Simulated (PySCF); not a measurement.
# C7H6O2: a tour of settings, part 2 of 2

PySCF 2.14.0. Atoms count from 0. The steps go on from the part before.

## (6) TDDFT and polarisability: KT2/pcseg-1

Job settings and geometry (Å):

```
{"job": {"kind": "uv", "xc": "KT2", "basis": "pcseg-1", "nstates": 6, "ntriplets": 2, "tda": true}, "charge": 0, "multiplicity": 1}
C      3.469929     0.154000     0.420380
C      2.168966     0.092961     0.259174
C      0.928007     0.034303     0.106585
C     -0.395306    -0.049423    -0.045114
C     -1.062847    -1.323840     0.147587
C     -2.369902    -1.549339     0.046312
C     -1.129153     1.182937    -0.408016
O     -2.321439     1.299041    -0.549303
O     -0.299322     2.229849    -0.575708
H      4.008360     1.078821     0.291917
H      4.042620    -0.720053     0.685959
H     -0.389203    -2.136132     0.394600
H     -2.772829    -2.534590     0.208798
H     -3.066516    -0.767152    -0.195044
H     -0.815779     3.016608    -0.810039
```

With the program's defaults for keys left out, this is: TDA KT2/pcseg-1, vertical, gas phase, core orbitals frozen in the response.

What it wrote:

```text
coarse grid: 13496 points
cycle   1  E = -427.3567417391  dE =  1.506e+00  |g| = 1.012e+00  |ddm| = 4.815e+00
cycle   2  E = -425.0405280414  dE =  2.316e+00  |g| = 2.741e+00  |ddm| = 3.997e+00
cycle   3  E = -427.2190779764  dE = -2.179e+00  |g| = 1.056e+00  |ddm| = 3.716e+00
cycle   4  E = -427.5492420029  dE = -3.302e-01  |g| = 2.487e-01  |ddm| = 1.424e+00
cycle   5  E = -427.4996683462  dE =  4.957e-02  |g| = 4.213e-01  |ddm| = 7.948e-01
cycle   6  E = -427.5637587350  dE = -6.409e-02  |g| = 1.111e-01  |ddm| = 6.090e-01
cycle   7  E = -427.5669337139  dE = -3.175e-03  |g| = 3.589e-02  |ddm| = 1.403e-01
cycle   8  E = -427.5671510637  dE = -2.173e-04  |g| = 2.151e-02  |ddm| = 6.352e-02
cycle   9  E = -427.5672915987  dE = -1.405e-04  |g| = 5.951e-03  |ddm| = 3.237e-02
cycle  10  E = -427.5672998012  dE = -8.202e-06  |g| = 1.564e-03  |ddm| = 7.510e-03
final grid: 133104 points
cycle  11  E = -427.6465853154  dE = -1.793e-04  |g| = 1.248e-02  |ddm| = 1.859e-01
cycle  12  E = -427.6465452312  dE =  4.008e-05  |g| = 1.707e-02  |ddm| = 3.656e-02
cycle  13  E = -427.6466117203  dE = -6.649e-05  |g| = 8.854e-03  |ddm| = 2.964e-02
cycle  14  E = -427.6466310574  dE = -1.934e-05  |g| = 1.039e-03  |ddm| = 1.069e-02
cycle  15  E = -427.6466312311  dE = -1.738e-07  |g| = 5.987e-04  |ddm| = 1.684e-03
cycle  16  E = -427.6466313109  dE = -7.978e-08  |g| = 2.176e-04  |ddm| = 8.330e-04
cycle  17  E = -427.6466313257  dE = -1.481e-08  |g| = 6.266e-05  |ddm| = 3.211e-04
cycle  18  E = -427.6466313270  dE = -1.213e-09  |g| = 2.984e-05  |ddm| = 1.101e-04
cycle  19  E = -427.6466313272  dE = -2.603e-10  |g| = 6.612e-06  |ddm| = 4.079e-05
converged SCF energy = -427.6466313272

Static polarisability (au): isotropic 104.673, principal 34.917 76.326 202.778

Singlet excitations
state   eV       nm        f      main configurations
  1   3.0766    403.0   0.00003   H-1->L 1.00
  2   3.9709    312.2   0.00085   H-2->L 1.00
  3   4.0516    306.0   0.37594   H->L 0.61, H-3->L 0.23, H->L+1 0.10
  4   4.8340    256.5   0.10480   H-4->L 0.57, H-3->L 0.30
  5   5.2679    235.4   0.33984   H-4->L 0.29, H-3->L 0.29, H->L 0.16
  6   5.3356    232.4   0.00178   H->L+2 0.99

Triplet excitations (Tamm-Dancoff, eV): 1.9696 2.8622
```

Wall time 31 s (1 thread of Arm Neoverse V2, shared host); peak memory 0.6 GiB.

The orbitals next to the gap, with their largest atomic shares:

```csv
orbital,eV,atoms
HOMO−3,-7.64,"O7 24 %, C4 20 %, C1 12 %"
HOMO−2,-7.30,"O7 31 %, C2 28 %, C1 19 %"
HOMO−1,-6.40,"O7 38 %, C1 19 %, C2 15 %"
HOMO,-5.91,"C5 28 %, C0 23 %, C3 14 %"
LUMO,-3.39,"C0 30 %, C2 18 %, C3 16 %"
LUMO+1,-0.97,"C5 28 %, C4 27 %, C6 22 %"
LUMO+2,-0.62,"C1 35 %, C2 32 %, H10 7 %"
```

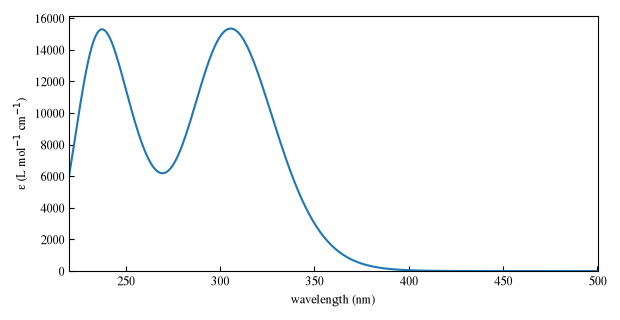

Absorption spectrum: each of the 6 states is a Gaussian band of 0.4 eV half-width at 1/e. Beyond the last state computed it falls off for lack of states.

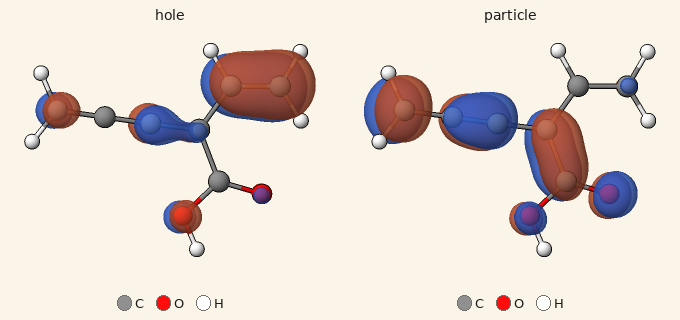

Leading natural transition orbitals of singlet state 3: the electron leaves the hole (left) for the particle orbital (right).

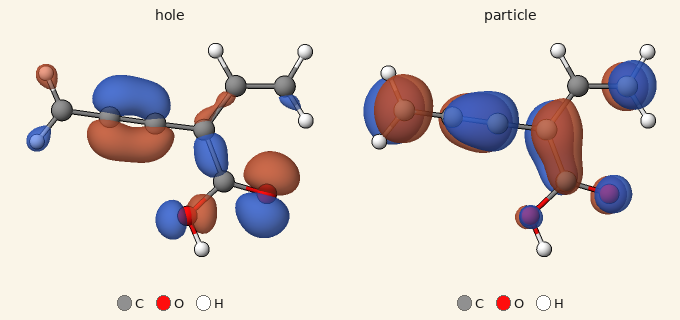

Leading natural transition orbitals of singlet state 1: the electron leaves the hole (left) for the particle orbital (right).

Further results of this job:

| property | computed |
| --- | --- |
| dipole moment (D) | 2.13 |
| polarisability (Å³) | 15.51 |
| HOMO–LUMO gap (eV) | 2.53 |
| −ε(HOMO) (eV) | 5.91 |

## (7) Comparing the runs: NMR shifts

Shifts (ppm) of some atoms, chosen among heavy atoms and hydrogens apart, with basis size and wall time:

```csv
run,C2,C1,C6,H11,H14,O7,O8,functions,time
OLYP/ANO-RCC-VDZP,177.3,159.4,155.7,6.76,6.37,391.3,212.7,156,88 s
BP86/pcSseg-1,190.9,174.4,164.8,6.58,5.86,424.9,229.7,183,32 s
wB97X/pcSseg-1,200.8,182.2,170.7,6.46,6.07,417.8,209.0,183,29 s
```

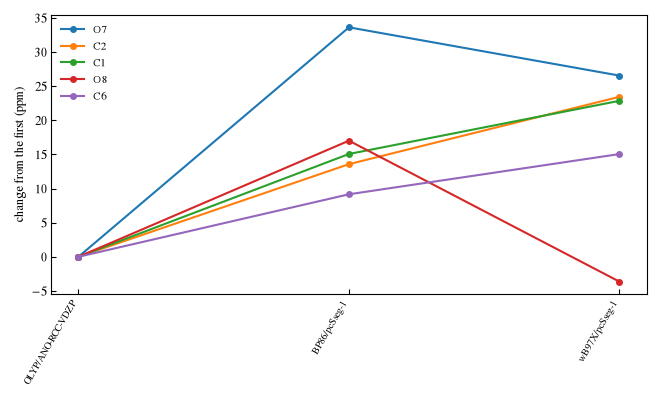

How five of the tabulated atoms move from run to run.

## (8) Outcome

This closing draws on all 2 parts.

| quantity | value |
| --- | --- |
| ¹³C shifts against TMS (OLYP/ANO-RCC-VDZP) | 177.3, 159.4, 155.7, 130.8, 119.6, 108.9, 98.0 ppm |
| ¹H shifts against TMS (OLYP/ANO-RCC-VDZP, means over atoms taken as alike) | 7.52, 6.76, 6.37, 6.20, 5.87 ppm |
| ¹⁷O shifts against H2O (OLYP/ANO-RCC-VDZP) | 391.3, 212.7 ppm |
| potential on the surface of density 0.002 e/bohr³, 1st and 99th percentile | -1.34 V and 2.11 V |
| lowest singlet (KT2/pcseg-1) | 3.08 eV (403 nm), f = 0.000 |
| brightest single state of those computed | state 3, 4.05 eV, f = 0.376 |
| lowest triplet | 1.97 eV |
| range of the shift of O7 | 391.3 to 424.9 ppm |
| property runs in this session | 5, of which 0 failed and 1 gave unsound results |

In words: Single values in the summary come from the first sound run of each kind (OLYP/ANO-RCC-VDZP; KT2/pcseg-1), which need not be the best level. At OLYP/ANO-RCC-VDZP: The largest span, 538 ppm, is at O7, where the paramagnetic term is -462 ppm. By nearest atom (OLYP/ANO-RCC-VDZP), the HOMO sits on C5 22 %; C0 18 % and the LUMO on C0, C2 about 20 % each; C3 15 %. The lowest singlet, at 3.08 eV, is HOMO−1→LUMO 1.00 and is dark; of the 6 states computed, the strongest absorption comes from state 3 at 4.05 eV. The lowest triplet lies 1.11 eV below the lowest singlet. In ppm, O7 moves most: its shift spreads over 33.6 ppm, from 391.3 (OLYP/ANO-RCC-VDZP) to 424.9 (BP86/pcSseg-1).
